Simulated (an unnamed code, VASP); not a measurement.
# SnI2 in two plane-wave programs, part 2 of 2

Aim: how closely do two programs agree when they are given the same cell, functional and k mesh? The cell is generated by rule, not measured, and may not be a known phase. The cell comes out of the VASP series on this material, whose earlier steps may have relaxed, scaled or displaced it; both programs get it as it stands.

VASP 6.6.1 and the unnamed code.

So far. Step 2 (VASP: band structure, HSE06): The run ends at a pressure of 3.20 GPa.

The structure was built from a prototype and need not be the compound's stable phase.

**3. The unnamed code: band structure, HSE06**

Level of this step: the unnamed code beside VASP: Kohn-Sham DFT, plane waves, HSE06 (unnamed code).

The unnamed code runs on its default PAW (the set named soft_2) files.

The same cell, functional, mesh and smearing now go to the unnamed code, which takes its cutoff from its data sets.

The input, input.yaml:

```yaml
crystal:
  lattice:
    - [0.0, 3.7828, 3.7828]
    - [3.7828, 0.0, 3.7828]
    - [3.7828, 3.7828, 0.0]
  atoms:
    - { symbol: Sn, position: [0.0, 0.0, 0.0] }
    - { symbol: I, position: [0.25, 0.25, 0.25] }
    - { symbol: I, position: [0.75, 0.75, 0.75] }
hamiltonian:
  xc: { exchange: pbe, correlation: pbe, exx: { coeff: 0.25, omega: 0.2 } }
  pseudopotentials: { kind: paw }
kpoints:
  mp_grid: { grid: [4, 4, 4] }
  band_path:
    path:
      - [0.0, 0.0, 0.0]
      - [0.21429, 0.0, 0.21429]
      - [0.5, 0.0, 0.5]
      - [0.5, 0.21429, 0.71429]
      - [0.41071, 0.33929, 0.75]
      - [0.16071, 0.16071, 0.32143]
      - [0.21429, 0.21429, 0.21429]
      - [0.55357, 0.39286, 0.55357]
      - [0.58929, 0.25, 0.66071]
      - [0.5, 0.28571, 0.71429]
      - [0.5, 0.5, 0.5]
      - [0.375, 0.375, 0.75]
      - [0.5, 0.0, 0.5]
    npoints: 1
scf:
  occupations: { method: gaussian, width: 0.02 }
  n_extra_bands: 7
output:
  forces: true
  stress: true
  eigenvalues: true
```

Started as:

```console
$ dft run input.yaml --threads 4 --pin off --max-ram 9216MiB --backend cpu --events-out ev --progress --plain --runs-dir out
```

Numbers of over 12 decimals in the logs are rounded to 6 here.

Log:

```text
Warning: output.stress: scf.convergence.dr2_threshold = 1e-7 eV (the SCF's general default) is looser than the 3e-10 eV advised for a printed stress (1e-10 eV for each atom of the cell: 3). What an SCF threshold leaves in a stress goes as its square root, and in the free energy as the threshold itself, and one threshold admits the most on a small cell: [figures from the program's tests cut] Set scf.convergence.dr2_threshold to 3e-10 eV or tighter. The threshold is an SCF's pass mark: one that does not reach it within its budget of iterations ends unconverged, or closes short of it on a stop that the run arms, and scf.convergence.dr2_threshold's page says what that costs each kind of run
Warning: output.stress: scf.exx.energy_threshold = 1e-6 eV is looser than the 3e-8 eV advised for a stress under a hybrid functional (1e-8 eV for each atom of the cell: 3). Every SCF of the exchange loop can meet its threshold on dr2 while the loop round them stops early: no threshold on dr2 bounds what that leaves in the stress. Set scf.exx.energy_threshold to 3e-8 eV or tighter. The threshold is the loop's pass mark: a loop that does not reach it within its budget of cycles ends unconverged, and scf.exx.energy_threshold's page has the law
scf.n_extra_bands = 7 over 24 filled bands (N_el = 48.0): the run solves 31 bands
Engine: dft, x86_64-unknown-linux-gnu
Pseudopotentials: kind: paw
Pseudopotential: Sn, paw, valence charge 14, recommended cutoff 420 eV (normal), Sn.paw
Pseudopotential: I, paw, valence charge 17, recommended cutoff 420 eV (normal), I.paw
Functional definition: unnamed
  parameter a_1 = 0.25
  parameter omega_1 = 0.2/angstrom
  exchange = pbe_x + (-a_1)*pbe_x_sr(omega_1) + a_1*exact_x_sr(omega_1)
  correlation = pbe_c
Crystal: 3 atoms, lattice volume = 108.261 Å³
Basis set: ecut = 420 eV, 2085 PW (Γ), exchange–correlation on 72×72×72 points (8 copies of the dense FFT grid, shifted against one another)
Bands: 31, of which v1, the nominal top of the filled ones, is band 24 counted from 1 (23 counted from 0)
Symmetry: 48 space group operations
Space group: Fm-3m (ITA 225), of the structure as read, at distance tolerance 4.8e-5 Å
k-points: 8 of 64
Non-local potential: Sn, projectors of the file, l = 0: 2, l = 1: 2, l = 2: 2, l = 3: 2
Non-local potential: I, projectors of the file, l = 0: 2, l = 1: 2, l = 2: 2, l = 3: 2
PAW form: soft (Blöchl's): semilocal exchange-correlation on the pseudo side does not see the compensation charge
PAW frozen core: Sn, regenerated for the run's functional, and the local potential with it (the file was generated under x = pbe(κ = 0.804, μ = 0.219515), c = pbe(β = 0.066725))
PAW frozen core: I, regenerated for the run's functional, and the local potential with it (the file was generated under x = pbe(κ = 0.804, μ = 0.219515), c = pbe(β = 0.066725))
PAW one-centre angular grid: Sn, 590 points (default); XC on 64 Gauss nodes
PAW one-centre angular grid: I, 590 points (default); XC on 96 Gauss nodes
Initial density: superposition of atomic densities (neutral atoms: chi_scale 0, normalization atom), corrected by the library's trained network
Initial wavefunctions: pseudopotential atomic-orbital guess
Functional: x = pbe(κ = 0.804, μ = 0.219515), c = pbe(β = 0.066725), warm-up for x = pbe(κ = 0.804, μ = 0.219515) + 0.25 (exact − pbe) at short range (hse, ω = 0.2 Å⁻¹), c = pbe(β = 0.066725)
SCF iter   1: F=—  HF=-21051.033981 eV  |F-HF|=—  |Δ(HF+E_count)|=         —  Δρ=1.11e-3  dr2=2.60e-3  ethr=1.77e-3  ⟨swp⟩=12.2  Hψ=1095  notcnv=0
preconditioner: auto → none  [insulator: Δε(μ)=1.323 eV  Ē_g=10.155 eV  σ=0.020 eV  W_gap=1.00  n_scr=26 (ndim 8)  ℏωp=15.1 eV  f_vac=0.109  D(μ)=0.00/eV (n_scr^D=0)]
iter 2 solved again at ethr=5.23e-7 eV; its pass at ethr=5.42e-6 eV (dr2=2.51e-4 eV) is discarded
SCF iter   2: F=—  HF=-21051.034714 eV  |F-HF|=—  |Δ(HF+E_count)|=   7.33e-4  Δρ=5.05e-4  dr2=2.53e-4  ethr=5.23e-7  ⟨swp⟩=2.4  Hψ=1276  notcnv=0  defer=2
SCF iter   3: F=-21051.034905 eV  HF=-21051.034802 eV  |F-HF|=1.03e-4  |Δ(HF+E_count)|=   8.74e-5  Δρ=2.66e-4  dr2=3.47e-5  ethr=5.23e-7  ⟨swp⟩=3.2  Hψ=506  notcnv=0
SCF 1 stopped early in 3 iterations: F = -21051.034905 eV  dr2 = 3.47e-5
  greatest PAW one-centre occupation: 0.999 electrons in one spin orbital (limit 2), on the I atom at site 2 (counted from 0), in its partial waves of l = 2
Initial density: handed on by an earlier stage of this run
Initial wavefunctions: those handed on with the density
Functional: x = pbe(κ = 0.804, μ = 0.219515) + 0.25 (exact − pbe) at short range (hse, ω = 0.2 Å⁻¹), c = pbe(β = 0.066725)
Exchange kernel: α = 0.2500, screened, ω = 0.2000 Å⁻¹, Wigner–Seitz truncation, v(0) = 1128.6612 eV·Å³, q-mesh 4×4×4, nearest image of the exchange supercell L = 21.40 Å, pair-density grid 20×20×20, without the augmentation charges, whose exchange is taken in its separable form by FFT convolution over the k-point mesh (sized by the pseudopotential files, 30×30×30 at the most), smooth part of the exact exchange by density-matrix convolution
Frozen-core exchange: fock
SCF iter   1: F=—  HF=-21064.460965 eV  |F-HF|=—  |Δ(HF+E_count)|=         —  Δρ=3.73e-3  dr2=2.92e-2  ethr=7.23e-7  ⟨swp⟩=7.9  Hψ=1183  notcnv=0
preconditioner: auto → none  [insulator: Δε(μ)=2.123 eV  Ē_g=11.467 eV  σ=0.020 eV  W_gap=1.00  n_scr=26 (ndim 8)  ℏωp=15.1 eV  f_vac=0.108  D(μ)=0.00/eV (n_scr^D=0)]
SCF iter   2: F=—  HF=-21064.450838 eV  |F-HF|=—  |Δ(HF+E_count)|=   1.01e-2  Δρ=1.30e-3  dr2=2.55e-3  ethr=7.23e-7  ⟨swp⟩=4.1  Hψ=817  notcnv=0
SCF iter   3: F=—  HF=-21064.458252 eV  |F-HF|=—  |Δ(HF+E_count)|=   7.41e-3  Δρ=8.08e-4  dr2=9.31e-4  ethr=7.23e-7  ⟨swp⟩=4.0  Hψ=787  notcnv=0
SCF iter   4: F=—  HF=-21064.457991 eV  |F-HF|=—  |Δ(HF+E_count)|=   2.61e-4  Δρ=2.26e-4  dr2=5.53e-5  ethr=7.23e-7  ⟨swp⟩=3.0  Hψ=535  notcnv=0
SCF iter   5: F=—  HF=-21064.458090 eV  |F-HF|=—  |Δ(HF+E_count)|=   9.94e-5  Δρ=6.81e-5  dr2=9.39e-6  ethr=7.98e-8  ⟨swp⟩=3.9  Hψ=525  notcnv=0
SCF iter   6: F=-21064.458089 eV  HF=-21064.458089 eV  |F-HF|=2.32e-8  |Δ(HF+E_count)|=   1.34e-6  Δρ=1.45e-5  dr2=2.49e-6  ethr=1.47e-8  ⟨swp⟩=3.1  Hψ=550  notcnv=0
SCF 2 stopped early in 6 iterations: F = -21064.458089 eV  dr2 = 2.49e-6
hybrid outer 1: dexx = +8.283e-3 eV, tail = 5.98e-5 eV
Exchange kernel: α = 0.2500, screened, ω = 0.2000 Å⁻¹, Wigner–Seitz truncation, v(0) = 1128.6612 eV·Å³, q-mesh 4×4×4, nearest image of the exchange supercell L = 21.40 Å, pair-density grid 20×20×20, without the augmentation charges, whose exchange is taken in its separable form by FFT convolution over the k-point mesh (sized by the pseudopotential files, 30×30×30 at the most), smooth part of the exact exchange by density-matrix convolution
Frozen-core exchange: fock
SCF iter   1: F=—  HF=-21064.457750 eV  |F-HF|=—  |Δ(HF+E_count)|=         —  Δρ=3.34e-5  dr2=1.18e-6  ethr=6.23e-7  ⟨swp⟩=4.2  Hψ=567  notcnv=0
preconditioner: auto → none  [insulator: Δε(μ)=2.057 eV  Ē_g=11.435 eV  σ=0.020 eV  W_gap=1.00  n_scr=26 (ndim 8)  ℏωp=15.1 eV  f_vac=0.109  D(μ)=0.00/eV (n_scr^D=0)]
SCF iter   2: F=—  HF=-21064.457751 eV  |F-HF|=—  |Δ(HF+E_count)|=   6.63e-7  Δρ=1.40e-5  dr2=1.91e-7  ethr=2.27e-9  ⟨swp⟩=4.0  Hψ=637  notcnv=0
SCF iter   3: F=—  HF=-21064.457751 eV  |F-HF|=—  |Δ(HF+E_count)|=   5.44e-8  Δρ=5.64e-6  dr2=1.53e-8  ethr=3.42e-10  ⟨swp⟩=3.2  Hψ=522  notcnv=0  defer=1
SCF iter   4: F=-21064.457751 eV  HF=-21064.457751 eV  |F-HF|=3.86e-10  |Δ(HF+E_count)|=   3.84e-9  Δρ=9.28e-7  dr2=2.06e-9  ethr=2.87e-11  ⟨swp⟩=3.8  Hψ=643  notcnv=0  defer=1
SCF 3 converged in 4 iterations: F = -21064.457751 eV  dr2 = 2.06e-9
  Residual-converged pass: ⟨swp⟩=3.2  Hψ=544  notcnv=0  max |occ|·‖R‖ = 2.2e-6 eV (tolerance 2.4e-6 eV)  dr2=2.05e-9  dr2_onsite=4.65e-10  max |Δocc| = 0.0e0
hybrid outer 2: dexx = +5.518e-7 eV, tail = 1.89e-8 eV, Δε = 3.65e-3 eV (about 1.12e-4 eV left of the loop's levels)
NSCF: frozen V_eff on 13 k-points
hybrid SCF converged: 2 outer / 10 inner (+3 warm-up), last move |dexx| = 5.52e-7 eV, tail = 1.89e-8 eV
Stability not checked: this state was not tested for a lower state beside it, because the functional holds exact exchange (a hybrid, or Hartree-Fock), whose exchange loop this test does not read (fock_operator; see scf.lower_state_search)
Free energy (F): -21064.457751 eV
Frozen-core exchange: fock
Harris-Foulkes:  -21064.457751 eV  (|F-HF|=3.86e-10)
Internal energy: -21064.457751 eV  (E = F + TS)
E sigma→0 (E₀):  -21064.457751 eV
Fermi energy:    7.443422 eV
--- Per-component energies (eV) ---
  E_band       = -953.414493
  E_kinetic    = 562.834575
  E_local      = -4916.793401  (includes V_loc(G=0)·N_el)
  E_nonlocal   = -216.930017
  E_hartree    = 2627.017198
  E_xc         = -507.962522
  E_vxc        = -284.161541  (∫ρ·V_xc dr)
  E_exx        = -137.256800  (= α·E_x^exact, valence–valence)
  E_paw        = -13771.852552  (= ΣΔE_a)
  E_vpaw       = -1077.884963  (= ΣTr[D̂ρ^β])
  E_aug_tail   = -0.000010  (compensation charges beyond the density's cutoff)
  E_ewald      = -4703.059325
  E_core_change = -0.454895  (= ΣΔE_core)
  E_smearing   = -0.000000  (= −TS)
  E_closure    = -0.000001  (closes the sum)
  Σ components = -21064.457751   (vs F -21064.457751, Δ=0.00e0)
--- Forces (eV/Å), atoms counted from 1 ---
  atom   1  Sn    -0.00000000     0.00000000    -0.00000000
  atom   2  I      0.00000000     0.00000000     0.00000000
  atom   3  I      0.00000000     0.00000000    -0.00000000
  max |Σ_I F_I| component: 9.25e-18 eV/Å
--- Stress (GPa, compression-positive) ---
        3.259684       0.000000       0.000000
        0.000000       3.259684      -0.000000
        0.000000      -0.000000       3.259684
  P = ⅓ Tr σ = 3.2597 GPa (32.597 kbar)
--- Band table (eV; the first three rows and the last of 8) ---
  k-point 0: bands = [... 20 lower, 3.3611, 4.7359, 4.7359, 4.7359, 8.7170, 8.7170, 8.7170, 12.6082, ... 3 higher]
  k-point 1: bands = [... 20 lower, 3.3085, 4.4436, 4.4436, 5.9686, 9.3244, 9.3244, 9.4767, 13.7175, ... 3 higher]
  k-point 2: bands = [... 20 lower, 3.5114, 4.1175, 4.1175, 6.3705, 10.2542, 10.2542, 11.2616, 13.4153, ... 3 higher]
  k-point 7: bands = [... 20 lower, 3.5433, 5.2763, 6.1288, 6.2170, 10.0562, 10.5713, 10.5713, 13.8075, ... 3 higher]
```

Run time: 58 s. Hardware: 4 threads of Intel Xeon at 2.60GHz (Ice Lake), shared host; peak memory 1.5 GiB; 3.5 min of CPU time.

The column dr2 measures how far the density is from self-consistency, as an energy; F and HF (Harris–Foulkes) agree once it is small.

**4. Differences**

Known differences besides the PAW data sets themselves: exact exchange at q = 0 is treated differently, which shows on coarse meshes; VASP keeps PBE cores, the unnamed code makes them for the functional; the data sets hold 48 valence electrons in the unnamed code (default PAW (the set named soft_2) files) and 28 in VASP; the cutoff is 420 eV in the unnamed code and 400 eV in VASP; VASP takes a coarser grid for exact exchange (PRECFOCK = Fast). Total energies have different zeros and are not compared.

The two programs side by side:

```
                     quantity  unnamed  VASP  difference
               pressure (GPa)    3.26   3.20       +0.06
gap over the path points (eV)   2.020  2.025      -0.005
```

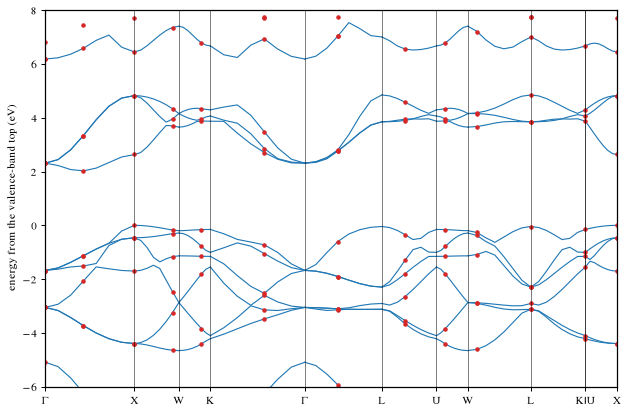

Bands from VASP (lines) and levels from the unnamed code (dots). Dots without a line are higher empty bands that the VASP plot leaves out.

Levels at points of the path, from each program's valence-band top (eV; 4 filled, then empty):

```
k (reciprocal lattice)                                 unnamed                                    VASP
     0.000 0.000 0.000  -3.05 -1.68 -1.68 -1.68 2.30 2.30 2.30  -3.05 -1.68 -1.68 -1.68 2.31 2.31 2.31
     0.214 0.000 0.214  -2.07 -1.51 -1.13 -1.13 2.02 3.33 3.33  -2.07 -1.51 -1.13 -1.13 2.02 3.34 3.34
     0.500 0.000 0.500   -1.71 -0.46 -0.46 0.00 2.64 4.81 4.81   -1.70 -0.46 -0.46 0.00 2.63 4.82 4.82
     0.500 0.214 0.714  -2.46 -1.17 -0.31 -0.17 3.69 3.95 4.33  -2.46 -1.16 -0.31 -0.17 3.70 3.95 4.33
     0.411 0.339 0.750  -1.81 -1.16 -0.78 -0.16 3.89 3.94 4.33  -1.81 -1.15 -0.78 -0.16 3.89 3.95 4.34
     0.161 0.161 0.321  -2.60 -2.53 -1.05 -0.73 2.70 2.85 3.47  -2.60 -2.53 -1.05 -0.73 2.71 2.85 3.48
     0.214 0.214 0.214  -3.11 -1.90 -1.90 -0.60 2.75 2.75 2.80  -3.10 -1.90 -1.90 -0.60 2.76 2.76 2.81
     0.554 0.393 0.554  -2.65 -1.79 -1.29 -0.35 3.89 3.94 4.57  -2.65 -1.79 -1.29 -0.35 3.90 3.95 4.57
     0.589 0.250 0.661  -1.81 -1.16 -0.78 -0.16 3.89 3.94 4.33  -1.81 -1.15 -0.78 -0.16 3.89 3.95 4.34
     0.500 0.286 0.714  -2.88 -1.09 -0.38 -0.27 3.66 4.15 4.18  -2.88 -1.08 -0.38 -0.27 3.67 4.15 4.18
```

Among the levels compared (up to four filled and three empty ones at each point), filled levels agree within 6 meV and empty ones within 11 meV. The unnamed code's pressure holds a Pulay correction of 0.03 GPa; VASP's holds none.

**5. Results**

| Quantity | Value |
| --- | --- |
| difference in gap over the path points (band structure, HSE06) | -0.0048 eV |

The difference in gap over the path points is -0.0048 eV (band structure, HSE06), within the 0.08 eV picked in this series as the mark of a large difference. Differences of this kind measure data sets and numerical settings, not the functional's error against experiment.

[Lines on the potential files, build, host, timing and source positions are cut from VASP's logs without a mark.]

[Logs are printed without paths, hosts, clocks, repeated set-up lines and the standing remarks that a program may print on its own settings, such as how far it seeks lower states.]

[Hosts, paths, dates, database ids (printed as entryN), source tags and the programs' standing remarks are cut or masked in the printed files.]
